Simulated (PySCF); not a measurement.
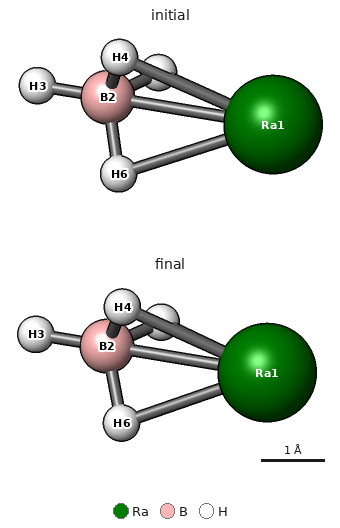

The structure of RaBH4 (charge +1) before (top) and after (bottom) a relaxation, at one scale.

A ball-and-stick model, seen at a tilt.

Computed with PySCF, RKS BP86, Ra CRENBL with ECP78, B def2-SVP, H def2-SVP; non-relativistic Hamiltonian with scalar-relativistic core potentials; density fitting.

The input:
```
mol = gto.M(atom='''
Ra     0.00000     0.00000    -0.17562
B     -0.00000    -0.00000     2.64228
H     -0.00000    -0.00000     3.84228
H      1.17876     0.00004     2.22638
H     -0.58941     1.02082     2.22638
H     -0.58935    -1.02085     2.22638''',
    basis={'Ra': 'CRENBL', 'B': 'def2-SVP', 'H': 'def2-SVP'},
    ecp={'Ra': 'CRENBL'},
    charge=1, spin=0)
mf = dft.RKS(mol, xc='B88,P86')
mf.grids.atom_grid = (50, 194)  # f atoms: at least (60, 302), unpruned
mf = mf.density_fit()  # Ra AutoAux, B def2-universal-JKFIT, H def2-universal-JKFIT
mf.conv_tol = 1e-08; mf.max_cycle = 55
mf.kernel(dm0)
# quasi-Newton relaxation in Cartesian coordinates to a largest gradient under 0.00045 Eh/bohr, steps kept in the point group
```

Command:
```bash
OMP_NUM_THREADS=2 python run.py
```

Q: What changed between the two?

A: After 6 geometry steps the energy has fallen by 7.92 kJ/mol. Largest force component: 0.94 eV/Å at the start, 0.0029 eV/Å at the end. The largest move after the best rigid fit is that of Ra1, 0.10 Å. By element the largest moves are Ra 0.10 Å, H 0.05 Å, B 0.02 Å. Some distances before and after: Ra1–H4 2.676 → 2.541 Å, Ra1–B2 2.818 → 2.732 Å, B2–H4 1.250 → 1.268 Å, B2–H3 1.200 → 1.212 Å. Bond angles that change, for instance: H4–B2–H5 109.5° → 106.6°, H3–B2–H4 109.4° → 112.2°, Ra1–B2–H4 70.6° → 67.8°.

Run time: the PySCF run behind this (6 atoms in its input) took 15 s of wall time on 2 threads of Arm Neoverse V1. The host was shared with other jobs.
